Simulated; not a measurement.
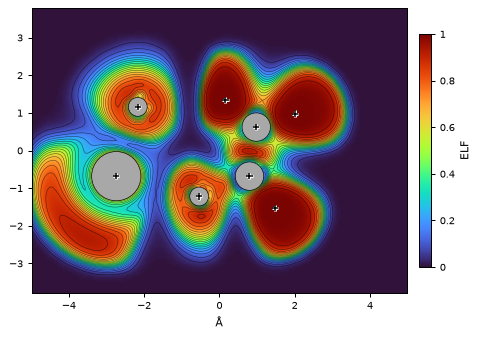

The electron localisation function on a plane through atoms (crosses mark nuclei in the plane; grey discs cover the cores).

These are results of isolated molecule in a Gaussian basis; Kohn-Sham density functional theory, functional PBE0, not measurements.

Candidates:
A. AlBGeH2 (charge +1, doublet)
B. C2H3F2Sn (charge +1)
C. BF2GaH2

Which candidate gave the map?

Candidate B: C2H3F2Sn on the molecular plane, which holds C, F, Sn and H. C–C (1.32 Å): the ELF peaks at about 0.90 between the atoms (a short, multiple covalent bond). C–F (1.44 Å): the ELF peaks at about 0.85 between the atoms (a shared but strongly polarised pair).

Time and hardware: 3 timed runs behind this took 4.2 to 29 s of wall time each, on one thread of Intel Xeon 6975P-C (Granite Rapids) or Intel Xeon at 2.5 GHz (Skylake/Cascade Lake). Shared hosts; development build.
